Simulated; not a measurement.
# Formation energy of Na_Al in AlN

Na on an Al site (Na_Al) in AlN (F4̄3m), in a supercell of 54 atoms. The total energies were computed with r²SCAN. Formation energies are given with chemical potentials of the pure elements. For Al that is the Al-rich limit. Other conditions shift all charge states alike, by an amount that depends on the compounds of Na too. Each straight piece belongs to one charge state, whose charge is the slope; dots mark the transition levels.

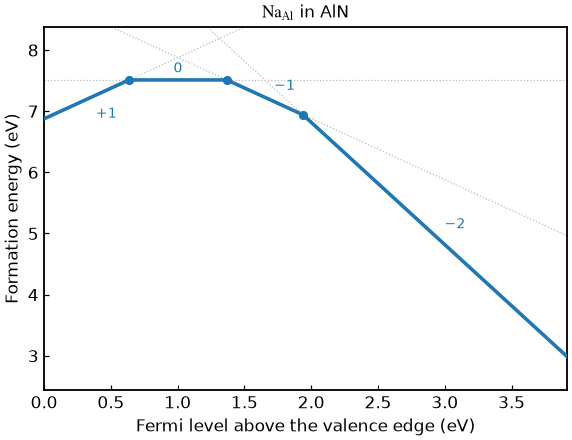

As the Fermi level rises through the gap, the lowest state goes +1 → 0 → −1 → −2. The transition levels are ε(+1/0) = 0.64 eV, ε(0/−1) = 1.37 eV and ε(−1/−2) = 1.94 eV above the valence edge.

```
charge state  formation energy at the valence edge (eV)  at the conduction edge (eV)
          +1                                       6.88                        10.79
           0                                       7.51                         7.51
          −1                                       8.88                         4.96
          −2                                      10.82                         2.98
```

Charge states from +1 to −2 were run. The corrections for finite cell size reach 1.21 eV. The gap is 3.92 eV in r²SCAN, as a rule still less than the measured one. The chemical potential of Na is that of the pure element; where a compound with the host's elements holds it more firmly, the true limit is lower, which raises all these energies alike and leaves the levels alone. The host's structure is taken as given; whether AlN has it at room conditions isn't tested.

Wall times in the study that this comes from, which may hold more runs than are used here, all on 4 threads of Arm Neoverse N1, shared host:

| run | level | formula | atoms | charge | k-mesh | cutoff | runs | wall time |
| --- | --- | --- | --- | --- | --- | --- | --- | --- |
| relaxation of atoms | r2SCAN | NaAl26N27 | 54 | -2 | 1×1×1 | 500 eV | 1 | 85 s |
| relaxation of atoms | r2SCAN, spin-polarised | NaAl26N27 | 54 | -1 | 1×1×1 | 500 eV | 1 | 4.8 min |
| relaxation of atoms | r2SCAN | NaAl26N27 | 54 | 0 | 1×1×1 | 500 eV | 1 | 4.4 min |
| relaxation of atoms | r2SCAN, spin-polarised | NaAl26N27 | 54 | 0 | 1×1×1 | 500 eV | 1 | 4.8 min |
| relaxation of atoms | r2SCAN, spin-polarised | NaAl26N27 | 54 | +1 | 1×1×1 | 500 eV | 2 | 3.2 to 3.6 min each |
| relaxation of atoms and bands | r2SCAN | AlN | 2 | 0 | 3×3×3 | 500 eV | 1 | 3.3 s |
| SCF, from a saved state | r2SCAN | NaAl26N27 | 54 | -2 | 2×2×2 | 500 eV | 1 | 78 s |
| SCF, from a saved state | r2SCAN | NaAl26N27 | 54 | 0 | 2×2×2 | 500 eV | 5 | 98 s to 1.7 min each |
| SCF and fields at the nuclei, from a saved state | r2SCAN, spin-polarised | NaAl26N27 | 54 | -1 | 2×2×2 | 500 eV | 1 | 3.9 min |
| SCF and fields at the nuclei, from a saved state | r2SCAN, spin-polarised | NaAl26N27 | 54 | 0 | 2×2×2 | 500 eV | 1 | 3.7 min |
| SCF and fields at the nuclei, from a saved state | r2SCAN, spin-polarised | NaAl26N27 | 54 | +1 | 2×2×2 | 500 eV | 2 | 3.1 to 3.4 min each |
| SCF and bands | r2SCAN | AlN | 2 | 0 | 6×6×6 | 500 eV | 1 | 2.6 s |
| place-levels (post-processing) | r2SCAN | NaAl26N27 | 54 | 0 | – | – | 1 | 0.94 s |

Each time is that of one step. Some steps read the files of earlier runs, which need not all be listed here.
